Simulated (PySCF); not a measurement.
## Geometry relaxation, with input and output: AlBH$_{4}$O$_{5}$

- system: AlBH$_{4}$O$_{5}$
- method: PBE0-D3(BJ)/def2-SVP geometry optimisation, gas phase (PySCF 2.14.0)

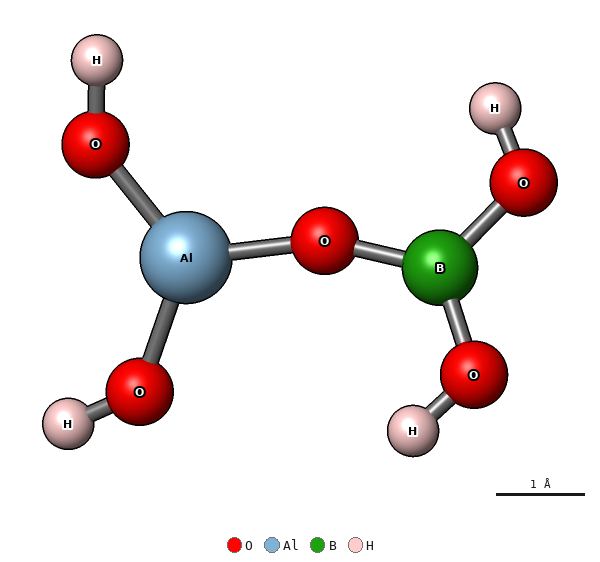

**Figure 1.** The structure as given in the input (ball-and-stick view, seen at a tilt). Sticks mark near contacts. Bond lengths as drawn: Al–O 1.63 to 1.66 Å, B–O 1.34 to 1.39 Å and H–O 0.94 to 0.98 Å.

### Input
```
{"job": {"xc": "PBE0", "basis": "def2-SVP", "d3": "d3bj", "grid": 2, "kind": "geom", "shake": 0.01}, "charge": 0, "multiplicity": 1}
O      2.057285     0.892475    -1.464754
Al     0.991856    -0.190447    -0.805244
O      1.081741    -1.806440    -1.159684
O     -0.167180     0.285825     0.240996
B     -1.297758     0.251409     1.046785
O     -1.518302     1.262729     1.940628
O     -2.188793    -0.746041     1.003782
H      2.219715     1.855566    -1.467550
H      1.676770    -2.338817    -1.655226
H     -0.848275     1.939246     1.942497
H     -1.974371    -1.434005     0.388069
```

The first line tells a small driver script what to run in PySCF; the rest is the geometry in Å.

Command:
```bash
OMP_NUM_THREADS=1 python <driver script> task.json out
```

### What the program printed
```
step   0  E = -645.20735140  max force = 0.039512
step   1  E = -645.21344561  max force = 0.011526
step   2  E = -645.21385905  max force = 0.002627
step   3  E = -645.21407024  max force = 0.003826
step   4  E = -645.21452232  max force = 0.007591
step   5  E = -645.21482245  max force = 0.013432
step   6  E = -645.21592574  max force = 0.007621
step   7  E = -645.21353170  max force = 0.011758
step   8  E = -645.21728775  max force = 0.004821
step   9  E = -645.21767659  max force = 0.004913
step  10  E = -645.21775447  max force = 0.002681
step  11  E = -645.21775598  max force = 0.002589
step  12  E = -645.21780524  max force = 0.000860
step  13  E = -645.21780864  max force = 0.000377
optimisation converged
```

### Trajectory as extended XYZ (Å, eV, eV/Å), 14 frames, from step=0 to step=13
```
11
Properties=species:S:1:pos:R:3:forces:R:3 step=0 energy=-17556.98630
O     2.0573    0.8925   -1.4647    0.9191   1.6579  -0.5129
Al    0.9919   -0.1905   -0.8052    0.7550  -0.0846  -0.5510
O     1.0817   -1.8064   -1.1597   -0.5673  -0.4835   0.2797
O    -0.1672    0.2858    0.2410   -2.0318   0.5135   1.5674
B    -1.2978    0.2514    1.0468    1.4679   0.9681  -0.2273
O    -1.5183    1.2627    1.9406   -0.5573  -0.4899   0.0312
O    -2.1888   -0.7460    1.0038   -0.8758  -0.1300   0.4633
H     2.2197    1.8556   -1.4675   -0.3114  -1.2413   0.0905
H     1.6768   -2.3388   -1.6552    0.5864  -0.4119  -0.5038
H    -0.8483    1.9392    1.9425    0.3598   0.1525  -0.1741
H    -1.9744   -1.4340    0.3881    0.2554  -0.4506  -0.4628
11
Properties=species:S:1:pos:R:3:forces:R:3 step=1 energy=-17557.15213
O     2.1455    0.8371   -1.4764   -0.1134  -0.5927  -0.0256
Al    1.0139   -0.2266   -0.7978   -0.0188  -0.0544   0.0254
O     1.0403   -1.8762   -1.1771   -0.0358   0.0698   0.0354
O    -0.1777    0.3144    0.2776    0.5565   0.0778  -0.3499
B    -1.2775    0.2244    1.0641   -0.5817  -0.2112   0.2245
O    -1.5970    1.2147    1.9457    0.0831   0.0609  -0.0015
O    -2.1346   -0.8410    1.0145    0.1660   0.0269  -0.0575
H     2.1619    1.7711   -1.3124    0.0412   0.5482   0.0762
H     1.6808   -2.3202   -1.7345   -0.0130   0.0536   0.0001
H    -0.9442    1.9195    1.9044   -0.0455  -0.0186   0.0154
H    -1.8231   -1.5092    0.3953   -0.0386   0.0397   0.0577
11
Properties=species:S:1:pos:R:3:forces:R:3 step=2 energy=-17557.16338
O     2.1693    0.8275   -1.4543   -0.0260   0.0542   0.0401
Al    1.0163   -0.2220   -0.7961   -0.0463   0.0143  -0.0002
O     0.9971   -1.8615   -1.2048   -0.0166  -0.0234   0.0217
O    -0.1708    0.3261    0.2744    0.1206   0.0936  -0.0519
B    -1.2817    0.2219    1.0618   -0.1351  -0.1267   0.1071
O    -1.6208    1.2235    1.9240    0.0016  -0.0135  -0.0489
O    -2.1004   -0.8712    1.0411    0.0991   0.0790  -0.0203
H     2.2119    1.7694   -1.2770    0.0120  -0.0817  -0.0219
H     1.6265   -2.3045   -1.7746    0.0073   0.0159  -0.0174
H    -0.9906    1.9462    1.8653   -0.0085  -0.0078  -0.0029
H    -1.7684   -1.5473    0.4437   -0.0080  -0.0041  -0.0052
11
Properties=species:S:1:pos:R:3:forces:R:3 step=3 energy=-17557.16913
O     2.1959    0.8100   -1.4366    0.0264   0.1968   0.0388
Al    1.0103   -0.2103   -0.7956   -0.0188   0.0125  -0.0311
O     0.9410   -1.8397   -1.2344   -0.0166  -0.0739   0.0148
O    -0.1614    0.3496    0.2810   -0.0620   0.1618   0.1550
B    -1.2732    0.2182    1.0725    0.0303  -0.0653  -0.0886
O    -1.6657    1.2252    1.9036    0.0184  -0.0291  -0.0394
O    -2.0406   -0.9076    1.0671    0.0006  -0.0054   0.0368
H     2.2778    1.7485   -1.2454   -0.0071  -0.1898  -0.0408
H     1.5551   -2.2821   -1.8208    0.0088  -0.0014  -0.0188
H    -1.0724    1.9764    1.8278    0.0145   0.0147  -0.0011
H    -1.6785   -1.5804    0.4842    0.0056  -0.0208  -0.0257
11
Properties=species:S:1:pos:R:3:forces:R:3 step=4 energy=-17557.18143
O     2.2525    0.7748   -1.3940    0.1009   0.2235   0.0196
Al    0.9898   -0.1696   -0.7928    0.0517  -0.0403  -0.1058
O     0.8029   -1.7759   -1.2834   -0.0227  -0.1041  -0.0070
O    -0.1484    0.4211    0.2964   -0.2814   0.1615   0.3185
B    -1.2594    0.2034    1.0830    0.3903   0.1506  -0.2764
O    -1.7556    1.2140    1.8471   -0.1339  -0.0430   0.0730
O    -1.8934   -0.9957    1.1263   -0.1314  -0.1121   0.1012
H     2.4258    1.6941   -1.1739   -0.0371  -0.1852  -0.0409
H     1.3800   -2.2225   -1.9037    0.0028  -0.0299  -0.0109
H    -1.2422    2.0160    1.7268    0.0368   0.0062  -0.0152
H    -1.4638   -1.6520    0.5715    0.0240  -0.0271  -0.0561
11
Properties=species:S:1:pos:R:3:forces:R:3 step=5 energy=-17557.18960
O     2.3371    0.6799   -1.3495    0.1397   0.1211  -0.0357
Al    0.9432   -0.0785   -0.7864    0.1637  -0.0913  -0.2415
O     0.5147   -1.6316   -1.3135    0.0361  -0.0560   0.0066
O    -0.1143    0.5986    0.3285   -0.5768   0.2671   0.5721
B    -1.2022    0.1933    1.0914    0.6907   0.2935  -0.4587
O    -1.9455    1.1100    1.7604   -0.1532   0.0173   0.0926
O    -1.5416   -1.1096    1.1934   -0.2602  -0.3880   0.1990
H     2.6842    1.5393   -1.1034   -0.0635  -0.0919  -0.0136
H     1.0084   -2.1063   -1.9840   -0.0200  -0.0847   0.0183
H    -1.6184    1.9973    1.5979    0.0488   0.0509  -0.0047
H    -0.9772   -1.6845    0.6684   -0.0053  -0.0379  -0.1343
11
Properties=species:S:1:pos:R:3:forces:R:3 step=6 energy=-17557.21962
O     2.2965    0.7167   -1.4116    0.0404   0.0168  -0.0627
Al    0.9456   -0.0763   -0.7899    0.1653  -0.1073  -0.0887
O     0.5827   -1.6752   -1.2254   -0.0028  -0.0032  -0.0122
O    -0.1133    0.5988    0.3322   -0.3560   0.2461   0.3679
B    -1.1969    0.1936    1.0916    0.3919   0.1270  -0.3819
O    -1.8855    1.0993    1.8336   -0.0902   0.0180   0.1027
O    -1.6114   -1.0960    1.1116   -0.1946  -0.2163   0.1149
H     2.6037    1.6001   -1.2080   -0.0217   0.0012   0.0089
H     1.0862   -2.1725   -1.8721   -0.0311  -0.0658   0.0239
H    -1.5118    1.9772    1.7272    0.0366   0.0239   0.0038
H    -1.1074   -1.6577    0.5143    0.0621  -0.0403  -0.0765
11
Properties=species:S:1:pos:R:3:forces:R:3 step=7 energy=-17557.15448
O     2.1977    0.7196   -1.5807   -0.1758  -0.3272  -0.0860
Al    0.8947    0.0358   -0.7615    0.3617   0.1254   0.2151
O     0.4812   -1.6141   -0.8836    0.3339  -0.0739  -0.6046
O    -0.0782    0.8132    0.3924    0.1713   0.2456  -0.1603
B    -1.0969    0.1727    1.0640   -0.4449  -0.4254  -0.1384
O    -1.8503    0.8680    1.9585    0.0204   0.0804   0.1955
O    -1.4162   -1.1313    0.8302   -0.5032   0.4724   0.3712
H     2.5426    1.6053   -1.5238    0.0705   0.2642   0.0235
H     0.9041   -2.2343   -1.4818   -0.0551  -0.0573   0.0241
H    -1.5281    1.7712    2.0309   -0.0020  -0.0296   0.0116
H    -0.9620   -1.4983    0.0588    0.2232  -0.2746   0.1483
11
Properties=species:S:1:pos:R:3:forces:R:3 step=8 energy=-17557.25668
O     2.2561    0.7195   -1.5019   -0.0953  -0.1863  -0.0773
Al    0.9257   -0.0148   -0.7736    0.1710  -0.0111   0.0837
O     0.5144   -1.6433   -1.0465    0.0623   0.0179  -0.1584
O    -0.0925    0.7200    0.3633    0.0242   0.2479   0.0237
B    -1.1455    0.1856    1.0741   -0.1031  -0.1968  -0.1619
O    -1.8745    0.9822    1.9018   -0.0217   0.0279   0.1075
O    -1.5083   -1.1215    0.9604   -0.1576   0.1237   0.1193
H     2.5840    1.6069   -1.3753    0.0320   0.1493   0.0297
H     0.9681   -2.2169   -1.6673   -0.0560  -0.0595   0.0422
H    -1.5300    1.8795    1.8898    0.0115  -0.0190   0.0104
H    -1.0093   -1.5893    0.2785    0.1327  -0.0940  -0.0189
11
Properties=species:S:1:pos:R:3:forces:R:3 step=9 energy=-17557.26726
O     2.2546    0.7225   -1.5188   -0.0536  -0.0995  -0.0137
Al    0.9436   -0.0105   -0.7554   -0.0458  -0.0495   0.0499
O     0.5246   -1.6379   -1.0371    0.0669   0.0632  -0.0597
O    -0.0943    0.7356    0.3678    0.1585   0.0755  -0.1418
B    -1.1581    0.1909    1.0530   -0.1529  -0.2526   0.1306
O    -1.8723    0.9726    1.9122    0.0035   0.0079  -0.0039
O    -1.5350   -1.1144    0.9282    0.0342   0.1793  -0.0422
H     2.5692    1.6181   -1.4088    0.0242   0.0968   0.0156
H     0.9652   -2.2343   -1.6456   -0.0354  -0.0098   0.0405
H    -1.5059    1.8612    1.9315   -0.0118  -0.0169  -0.0033
H    -1.0034   -1.5959    0.2765    0.0122   0.0057   0.0279
11
Properties=species:S:1:pos:R:3:forces:R:3 step=10 energy=-17557.26938
O     2.2475    0.7255   -1.5292   -0.0053  -0.0091  -0.0036
Al    0.9448   -0.0042   -0.7500   -0.0599  -0.0254   0.0354
O     0.5208   -1.6309   -1.0269    0.0550   0.0560  -0.0340
O    -0.0879    0.7476    0.3755    0.1096   0.0059  -0.0780
B    -1.1524    0.1872    1.0536   -0.1379  -0.1231   0.0645
O    -1.8755    0.9555    1.9177    0.0331   0.0094  -0.0016
O    -1.5279   -1.1133    0.9056    0.0428   0.0966  -0.0191
H     2.5617    1.6237   -1.4250   -0.0032   0.0155   0.0052
H     0.9509   -2.2401   -1.6291   -0.0176  -0.0108   0.0218
H    -1.5129    1.8452    1.9498   -0.0107  -0.0037  -0.0025
H    -0.9807   -1.5882    0.2614   -0.0059  -0.0113   0.0119
11
Properties=species:S:1:pos:R:3:forces:R:3 step=11 energy=-17557.26942
O     2.2361    0.7454   -1.5368    0.0485   0.0947   0.0081
Al    0.9539   -0.0119   -0.7500   -0.0643  -0.0281  -0.0013
O     0.5573   -1.6412   -1.0356   -0.0217   0.0453   0.0420
O    -0.0848    0.7287    0.3751   -0.0332  -0.0464   0.0559
B    -1.1612    0.1831    1.0557    0.0346   0.1332  -0.0324
O    -1.8625    0.9575    1.9324    0.0380  -0.0106  -0.0139
O    -1.5681   -1.1007    0.8894    0.0425  -0.1232  -0.0491
H     2.5261    1.6533   -1.4296   -0.0301  -0.0789  -0.0074
H     0.9905   -2.2576   -1.6267    0.0086  -0.0084  -0.0071
H    -1.4834    1.8396    1.9695   -0.0015   0.0139  -0.0021
H    -1.0154   -1.5883    0.2600   -0.0214   0.0085   0.0071
11
Properties=species:S:1:pos:R:3:forces:R:3 step=12 energy=-17557.27077
O     2.2347    0.7457   -1.5372    0.0177   0.0234  -0.0050
Al    0.9470   -0.0034   -0.7513   -0.0224   0.0019   0.0125
O     0.5407   -1.6322   -1.0253    0.0048   0.0104  -0.0056
O    -0.0848    0.7407    0.3772   -0.0134  -0.0184   0.0106
B    -1.1558    0.1807    1.0528    0.0215   0.0442   0.0052
O    -1.8627    0.9452    1.9332    0.0065  -0.0094  -0.0081
O    -1.5447   -1.1095    0.8831   -0.0042  -0.0323  -0.0084
H     2.5309    1.6504   -1.4311   -0.0119  -0.0184  -0.0003
H     0.9695   -2.2540   -1.6142    0.0014  -0.0064  -0.0010
H    -1.4941    1.8320    1.9702   -0.0002   0.0025  -0.0019
H    -0.9924   -1.5876    0.2460    0.0002   0.0025   0.0019
11
Properties=species:S:1:pos:R:3:forces:R:3 step=13 energy=-17557.27086
O     2.2342    0.7491   -1.5351    0.0066   0.0058  -0.0046
Al    0.9457   -0.0014   -0.7515   -0.0069   0.0006   0.0020
O     0.5401   -1.6295   -1.0300    0.0054   0.0045  -0.0058
O    -0.0852    0.7397    0.3792   -0.0016  -0.0082   0.0054
B    -1.1550    0.1781    1.0544    0.0074   0.0194  -0.0040
O    -1.8642    0.9424    1.9326   -0.0019  -0.0069   0.0010
O    -1.5410   -1.1135    0.8843   -0.0036  -0.0107   0.0061
H     2.5299    1.6534   -1.4262   -0.0055  -0.0014   0.0013
H     0.9693   -2.2509   -1.6192   -0.0006  -0.0013   0.0021
H    -1.4985    1.8305    1.9670   -0.0002  -0.0009  -0.0001
H    -0.9870   -1.5899    0.2477    0.0009  -0.0009  -0.0036
```

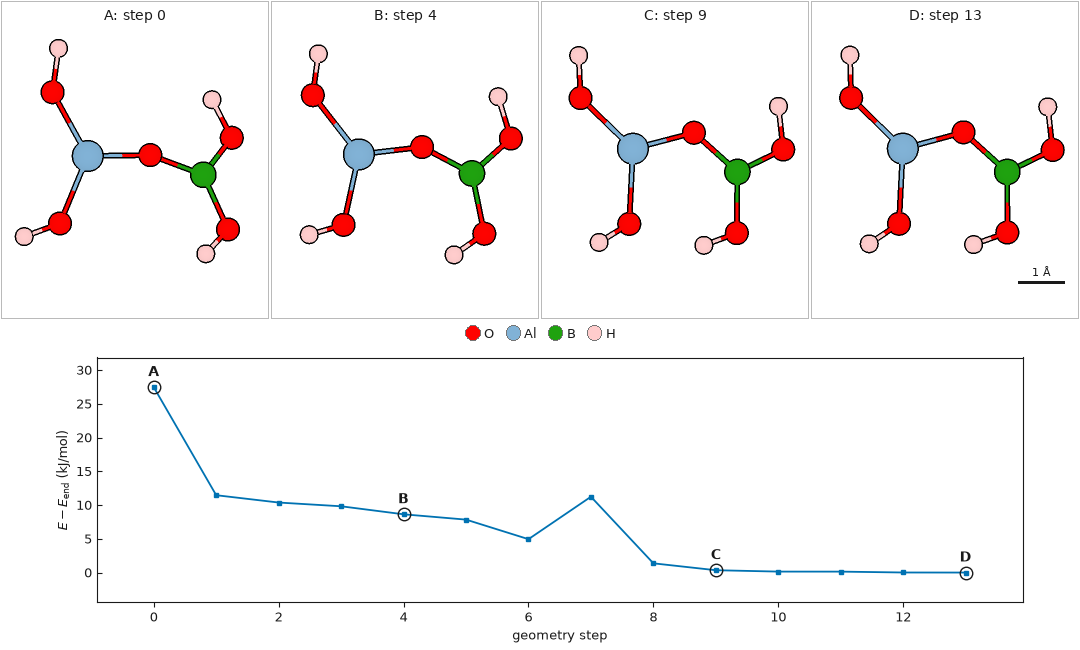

**Figure 2.** Frames of the relaxation (ball-and-stick view, seen at a tilt) above the curves, on which the letters mark them (steps are counted from 0).

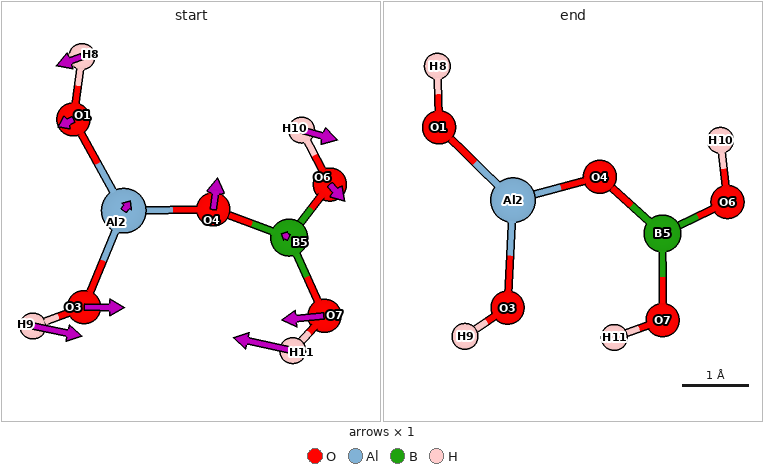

**Figure 3.** Before (left) and after (right) the relaxation, at one scale (ball-and-stick view, seen at a tilt). The pink arrows give the displacements, at true length. The energy falls by 27.5 kJ/mol in 13 geometry steps. The largest force component goes from 2 to 0.019 eV/Å. The atom that moves furthest after the best rigid fit is H11 (0.95 Å). By element the largest moves are H 0.95 Å, O 0.68 Å, Al 0.20 Å, B 0.15 Å. Distances before and after: Al2–O4 1.632 → 1.700 Å, Al2–O3 1.657 → 1.701 Å, O1–Al2 1.656 → 1.684 Å, O7–H11 0.948 → 0.969 Å. Among the angles that change: Al2–O4–B5 160.5° → 128.0°, Al2–O1–H8 138.8° → 127.2°, Al2–O3–H9 134.4° → 127.9°. (Atoms are counted from 1 in the order of the input.)

### Key numbers

| quantity | value |
| --- | --- |
| outcome | converged |
| total energy | −645.217809 hartree |
| dipole moment | 4.60 D |
| point group | Cs |
| hardware | 1 CPU thread, shared host |
| wall time | 2.5 min |
| peak memory | 0.62 GiB |

Hardware used: one thread of AMD EPYC 7R43. The machine was shared with other jobs.
